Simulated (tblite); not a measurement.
## Saddle-point search of C$_{3}$H$_{8}$P$_{2}$

- system: C$_{3}$H$_{8}$P$_{2}$, SMILES CC(C)=PP
- method: GFN2-xTB saddle search (eigenvector following) and harmonic vibrations, gas phase (tblite 0.8.0)

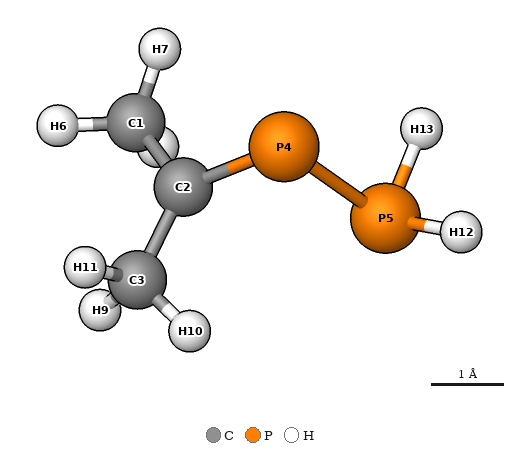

Figure 1. The structure as given in the input (ball-and-stick view, seen at a tilt; atoms are numbered from 1 in the order of the input). Bond lengths as drawn: C–C 1.48 Å, C–H 1.09 Å, C–P 1.76 Å, H–P 1.40 Å and P–P 2.17 Å.

Results in brief:

- outcome: converged
- total energy: −422.1154 eV
- point group: Cs
- hardware: 1 CPU thread, shared host
- wall time: 6.1 s
- peak memory: 0.2 GiB

Input file:
```
{"job": {"xc": "GFN2-xTB", "basis": "xTB", "kind": "saddle"}, "charge": 0, "multiplicity": 1}
C     -1.541535     0.523352    -0.299983
C     -0.341626    -0.078768     0.330208
C     -0.316019    -1.546965     0.523705
P      0.913075     0.963135     0.982448
P      2.208496     0.762175    -0.742649
H     -2.472317     0.016876    -0.036099
H     -1.618118     1.585737    -0.070980
H     -1.402403     0.426012    -1.378682
H     -0.839210    -2.086795    -0.267037
H      0.710617    -1.910998     0.604193
H     -0.817361    -1.758338     1.470491
H      3.453682     0.970786    -0.145700
H      2.062718     2.133791    -0.969916
```

The first line tells a small driver script what to run in tblite; the rest is the geometry in Å.

Launch command:
```bash
OMP_NUM_THREADS=1 python <driver script> task.json out
```

Log:
```
step      E/eV     max force
  0    -420.63062   0.9284
  1    -420.76813   0.7052
  2    -420.87068   0.5147
  3    -420.98383   0.4290
  4    -421.08765   0.3550
  5    -421.14209   0.3625
  6    -421.25365   0.3047
  7    -421.35058   0.3402
  8    -421.44614   0.3397
  9    -421.52822   0.3417
 10    -421.58016   0.3427
 11    -421.65441   0.2563
 12    -421.72011   0.2706
 13    -421.77859   0.3267
 14    -421.82662   0.2982
 15    -421.86997   0.2209
 16    -421.91589   0.1884
 17    -421.95473   0.2774
 18    -422.00948   0.3366
 19    -422.02760   0.1441
 20    -422.04940   0.1486
 21    -422.07241   0.1768
 22    -422.08316   0.3018
 23    -422.08131   0.1070
 24    -422.08908   0.1040
 25    -422.09566   0.1289
 26    -422.09813   0.1178
 27    -422.09636   0.1822
 28    -422.09191   0.1264
 29    -422.09473   0.1091
 30    -422.10036   0.1163
 31    -422.09533   0.1176
 32    -422.09393   0.0719
 33    -422.09474   0.0543
 34    -422.09679   0.2001
 35    -422.09869   0.0372
 36    -422.10180   0.0365
 37    -422.10475   0.1109
 38    -422.10454   0.0300
 39    -422.10675   0.0419
 40    -422.10907   0.0557
 41    -422.11128   0.0436
 42    -422.11331   0.0932
 43    -422.11236   0.0264
 44    -422.11353   0.0349
 45    -422.11438   0.0370
 46    -422.11503   0.0255
 47    -422.11529   0.0533
 48    -422.11529   0.0135
 49    -422.11548   0.0193
 50    -422.11548   0.0246
 51    -422.11542   0.0103
 52    -422.11532   0.0385
 53    -422.11540   0.0045
 54    -422.11537   0.0112
 55    -422.11537   0.0125
 56    -422.11537   0.0045
 57    -422.11537   0.0014
lowest wavenumbers (cm-1): -57.9 98.0 108.7 166.6 188.2 318.1
```

Trajectory as extended XYZ (Å, eV, eV/Å), 12 frames, from step=0 to step=57:
```
13
Properties=species:S:1:pos:R:3:forces:R:3 step=0 energy=-420.63062
C    -1.5415    0.5234   -0.3000   -0.3520   0.0010   0.6600
C    -0.3416   -0.0788    0.3302   -0.0520   0.0460   0.0270
C    -0.3160   -1.5470    0.5237    0.3980  -0.0700  -0.6410
P     0.9131    0.9631    0.9824   -0.3740   0.7270  -0.4400
P     2.2085    0.7622   -0.7426    0.4020  -0.7010   0.3830
H    -2.4723    0.0169   -0.0361   -0.0140  -0.0070  -0.0180
H    -1.6181    1.5857   -0.0710    0.0030  -0.0040   0.0160
H    -1.4024    0.4260   -1.3787   -0.0060   0.0060   0.0010
H    -0.8392   -2.0868   -0.2670    0.0000   0.0050   0.0080
H     0.7106   -1.9110    0.6042   -0.0110  -0.0130   0.0080
H    -0.8174   -1.7583    1.4705    0.0030  -0.0010  -0.0030
H     3.4537    0.9708   -0.1457    0.0230   0.0000   0.0110
H     2.0627    2.1338   -0.9699   -0.0200   0.0120  -0.0120
13
Properties=species:S:1:pos:R:3:forces:R:3 step=5 energy=-421.14209
C    -1.6490    0.4739   -0.2072   -0.1220  -0.0190   0.0100
C    -0.3504   -0.0938    0.2657    0.0430   0.2730   0.0190
C    -0.3216   -1.5712    0.4615    0.1310   0.0310  -0.1350
P     0.7658    1.1742    0.6020   -0.0700  -0.0940  -0.3430
P     2.4808    0.7785   -0.6734    0.0900  -0.1490   0.2800
H    -2.5550    0.0497    0.2248    0.0660  -0.0590   0.0780
H    -1.6261    1.5593   -0.0950   -0.2330  -0.0670   0.0690
H    -1.6537    0.2712   -1.2866   -0.2020   0.0550   0.1300
H    -0.9154   -2.0870   -0.2988    0.1490   0.1000   0.0020
H     0.6785   -2.0029    0.5019    0.0130   0.1670  -0.0710
H    -0.8108   -1.7709    1.4233    0.0950   0.0090  -0.0660
H     3.6085    1.0837    0.0958   -0.1080  -0.0690   0.1860
H     2.3485    2.1352   -1.0142    0.1470  -0.1770  -0.1590
13
Properties=species:S:1:pos:R:3:forces:R:3 step=10 energy=-421.58016
C    -1.8076    0.4246   -0.1794   -0.0920   0.0810   0.0190
C    -0.4050    0.0011    0.1483    0.0060   0.2600  -0.0820
C    -0.2301   -1.4508    0.4405    0.0460   0.1960  -0.2140
P     0.6681    1.3272    0.1977   -0.0670  -0.1480  -0.1670
P     2.5471    0.7372   -0.7096    0.1830   0.0520   0.2570
H    -2.5839   -0.2147    0.2498    0.1720   0.1140   0.0030
H    -1.9707    1.4720    0.0993   -0.0480  -0.2520  -0.0190
H    -1.8812    0.3781   -1.2759   -0.1850  -0.0440   0.2360
H    -0.8122   -2.0659   -0.2425    0.0070   0.0160  -0.1420
H     0.8000   -1.7823    0.4357    0.2650   0.0850  -0.0870
H    -0.6337   -1.6257    1.4346   -0.0370  -0.0480   0.2090
H     3.5225    0.6855    0.3059   -0.3070   0.0210   0.0380
H     2.7868    2.1138   -0.9045    0.0580  -0.3340  -0.0500
13
Properties=species:S:1:pos:R:3:forces:R:3 step=15 energy=-421.86997
C    -1.8680    0.4073   -0.1247    0.0020  -0.0270  -0.0060
C    -0.4124    0.0542    0.0198   -0.0420   0.1040  -0.0190
C    -0.1684   -1.3763    0.3696    0.0640   0.0210  -0.0600
P     0.6367    1.3728   -0.1612   -0.0140  -0.0610  -0.0610
P     2.6264    0.6697   -0.6774    0.0170  -0.0380   0.1810
H    -2.5167   -0.2489    0.4550    0.0630   0.0400   0.0170
H    -2.0512    1.4426    0.1529   -0.0260   0.0020   0.0060
H    -2.1381    0.3056   -1.1804   -0.0520  -0.0440   0.0990
H    -0.7047   -2.0388   -0.3169    0.1100   0.0970   0.0050
H     0.8870   -1.6486    0.3876   -0.0160   0.1140  -0.0810
H    -0.5908   -1.5510    1.3654    0.1080  -0.0180  -0.0610
H     3.2779    0.6066    0.5611   -0.2030   0.0270   0.0140
H     3.0223    2.0049   -0.8510   -0.0100  -0.2180  -0.0340
13
Properties=species:S:1:pos:R:3:forces:R:3 step=20 energy=-422.04940
C    -1.9067    0.4127   -0.0730   -0.0280  -0.0500  -0.0220
C    -0.4352    0.1286   -0.0169   -0.0250   0.0050  -0.0220
C    -0.0792   -1.2883    0.2893    0.0500   0.0050  -0.0340
P     0.6024    1.4326   -0.2924    0.0270  -0.0320  -0.0260
P     2.5572    0.5399   -0.6090    0.0230   0.0320   0.1340
H    -2.4607   -0.1456    0.6838    0.0670   0.0600  -0.0250
H    -2.1021    1.4766    0.0396   -0.0290  -0.0140   0.0100
H    -2.2869    0.1091   -1.0545    0.0040  -0.0070   0.1190
H    -0.5258   -1.9605   -0.4469    0.0280   0.0360   0.0010
H     1.0006   -1.4488    0.3101   -0.0610   0.0340  -0.0500
H    -0.4924   -1.5613    1.2648    0.0630   0.0180  -0.0480
H     3.0130    0.4979    0.7139   -0.1070   0.0600  -0.0330
H     3.1158    1.8071   -0.8089   -0.0130  -0.1480  -0.0020
13
Properties=species:S:1:pos:R:3:forces:R:3 step=25 energy=-422.09566
C    -1.9104    0.4103   -0.0724   -0.0050   0.0020   0.0020
C    -0.4372    0.1359   -0.0471   -0.0060   0.0000  -0.0060
C    -0.0722   -1.2818    0.2385    0.0140  -0.0650   0.0020
P     0.6139    1.4283   -0.3204    0.0250  -0.0240  -0.0190
P     2.5563    0.4671   -0.4562    0.0240   0.0750   0.1020
H    -2.4371   -0.1922    0.6667    0.0160   0.0270   0.0180
H    -2.1227    1.4628    0.1012    0.0060  -0.0070  -0.0170
H    -2.3078    0.1486   -1.0560   -0.0110  -0.0190   0.0340
H    -0.6550   -1.9582   -0.3932    0.0570   0.0560   0.0540
H     0.9937   -1.4689    0.0840   -0.1000   0.0040  -0.0040
H    -0.3144   -1.5147    1.2813    0.0370   0.0080  -0.1080
H     2.9414    0.7116    0.8687   -0.0490   0.0060  -0.0870
H     3.1515    1.6511   -0.8949   -0.0080  -0.0610   0.0290
13
Properties=species:S:1:pos:R:3:forces:R:3 step=31 energy=-422.09533
C    -1.9040    0.4126   -0.0697   -0.0090  -0.0060  -0.0010
C    -0.4341    0.1165   -0.0480   -0.0030  -0.0020  -0.0010
C    -0.0935   -1.3127    0.2105    0.0090  -0.0320   0.0000
P     0.6305    1.4023   -0.3003    0.0050  -0.0050   0.0050
P     2.5804    0.4516   -0.2999    0.0460   0.0960   0.0500
H    -2.4430   -0.2377    0.6186    0.0170   0.0340   0.0120
H    -2.1045    1.4509    0.1840    0.0000   0.0010  -0.0280
H    -2.2990    0.2336   -1.0724   -0.0020  -0.0260   0.0300
H    -0.7353   -1.9664   -0.3839    0.0350   0.0300   0.0220
H     0.9518   -1.5325   -0.0107   -0.0500   0.0060   0.0040
H    -0.2743   -1.5430    1.2645    0.0100  -0.0010  -0.0580
H     2.9710    1.0174    0.9210   -0.0270  -0.0400  -0.0860
H     3.1539    1.5076   -1.0137   -0.0300  -0.0550   0.0510
13
Properties=species:S:1:pos:R:3:forces:R:3 step=36 energy=-422.10180
C    -1.9011    0.4155   -0.0583   -0.0070   0.0030   0.0010
C    -0.4327    0.1154   -0.0349   -0.0010  -0.0030   0.0010
C    -0.1002   -1.3207    0.1946   -0.0050  -0.0170   0.0000
P     0.6346    1.4036   -0.2599   -0.0010  -0.0010   0.0040
P     2.5848    0.4544   -0.2655    0.0040   0.0080   0.0070
H    -2.4338   -0.1927    0.6720    0.0090   0.0250   0.0140
H    -2.0955    1.4673    0.1387    0.0030  -0.0050  -0.0250
H    -2.3078    0.1788   -1.0439   -0.0040  -0.0220   0.0200
H    -0.7006   -1.9545   -0.4605    0.0160   0.0180   0.0120
H     0.9561   -1.5295    0.0285   -0.0190  -0.0010  -0.0060
H    -0.3445   -1.5901    1.2254    0.0100   0.0020  -0.0350
H     3.0035    1.0829    0.9084   -0.0030  -0.0050  -0.0020
H     3.1374    1.4696   -1.0447   -0.0020  -0.0020   0.0100
13
Properties=species:S:1:pos:R:3:forces:R:3 step=41 energy=-422.11128
C    -1.8968    0.4200   -0.0414   -0.0270   0.0000  -0.0020
C    -0.4312    0.1118   -0.0211   -0.0020  -0.0030  -0.0010
C    -0.1099   -1.3344    0.1560   -0.0040  -0.0120   0.0000
P     0.6403    1.4043   -0.1937   -0.0010  -0.0020   0.0010
P     2.5929    0.4603   -0.1905    0.0080   0.0150   0.0060
H    -2.4094   -0.0886    0.7766    0.0200   0.0330  -0.0190
H    -2.0782    1.4905    0.0331    0.0020  -0.0320  -0.0150
H    -2.3366    0.0626   -0.9759    0.0070   0.0010   0.0430
H    -0.6706   -1.9328   -0.5643    0.0110   0.0130   0.0120
H     0.9534   -1.5368    0.0376   -0.0140  -0.0010  -0.0050
H    -0.4132   -1.6568    1.1550    0.0090   0.0040  -0.0250
H     3.0450    1.1973    0.9056   -0.0060  -0.0080  -0.0070
H     3.1143    1.4026   -1.0770   -0.0030  -0.0070   0.0120
13
Properties=species:S:1:pos:R:3:forces:R:3 step=46 energy=-422.11503
C    -1.8949    0.4229   -0.0250   -0.0170  -0.0020   0.0000
C    -0.4305    0.1099   -0.0174   -0.0020  -0.0030   0.0000
C    -0.1135   -1.3410    0.1267   -0.0030  -0.0090   0.0010
P     0.6425    1.4039   -0.1651    0.0000  -0.0010   0.0000
P     2.5968    0.4636   -0.1460    0.0060   0.0110   0.0020
H    -2.3794    0.0046    0.8588    0.0110   0.0160  -0.0160
H    -2.0699    1.4963   -0.0492    0.0000  -0.0190  -0.0050
H    -2.3691   -0.0263   -0.9001    0.0060   0.0060   0.0240
H    -0.6207   -1.9117   -0.6533    0.0060   0.0080   0.0110
H     0.9560   -1.5358    0.0687   -0.0090  -0.0010  -0.0030
H    -0.4817   -1.7048    1.0883    0.0080   0.0050  -0.0150
H     3.0600    1.2605    0.9021   -0.0040  -0.0060  -0.0060
H     3.1043    1.3579   -1.0886   -0.0020  -0.0050   0.0090
13
Properties=species:S:1:pos:R:3:forces:R:3 step=51 energy=-422.11542
C    -1.8940    0.4243   -0.0128   -0.0010   0.0000   0.0000
C    -0.4302    0.1089   -0.0102    0.0000  -0.0010   0.0000
C    -0.1158   -1.3453    0.1031   -0.0010  -0.0040   0.0000
P     0.6442    1.4047   -0.1295    0.0000  -0.0010   0.0000
P     2.5992    0.4668   -0.0884    0.0050   0.0090   0.0000
H    -2.3609    0.0612    0.9038    0.0000   0.0000  -0.0010
H    -2.0679    1.4946   -0.0935    0.0000  -0.0010   0.0000
H    -2.3866   -0.0748   -0.8486    0.0000   0.0000   0.0010
H    -0.5799   -1.8896   -0.7213    0.0030   0.0030   0.0050
H     0.9555   -1.5368    0.0907   -0.0040   0.0000   0.0000
H    -0.5320   -1.7425    1.0307    0.0030   0.0020  -0.0050
H     3.0809    1.3444    0.8839   -0.0030  -0.0060  -0.0050
H     3.0875    1.2842   -1.1081   -0.0020  -0.0040   0.0060
13
Properties=species:S:1:pos:R:3:forces:R:3 step=57 energy=-422.11537
C    -1.8940    0.4244   -0.0105    0.0000   0.0000   0.0000
C    -0.4301    0.1093   -0.0032    0.0000   0.0000   0.0000
C    -0.1160   -1.3457    0.0990    0.0000   0.0000   0.0000
P     0.6445    1.4061   -0.1087    0.0000   0.0000   0.0000
P     2.5996    0.4687   -0.0613   -0.0010  -0.0010   0.0000
H    -2.3645    0.0567    0.9024    0.0000   0.0000   0.0000
H    -2.0677    1.4951   -0.0864    0.0000   0.0000   0.0000
H    -2.3831   -0.0705   -0.8507    0.0000   0.0000   0.0000
H    -0.5654   -1.8810   -0.7391    0.0000   0.0000   0.0000
H     0.9554   -1.5363    0.1017    0.0000   0.0000   0.0000
H    -0.5473   -1.7539    1.0146    0.0000   0.0000   0.0000
H     3.0952    1.3868    0.8644    0.0000   0.0010   0.0010
H     3.0733    1.2403   -1.1223    0.0000   0.0000  -0.0010
```

Hardware used: one thread of Intel Xeon 6975P-C. The machine was shared with other jobs.
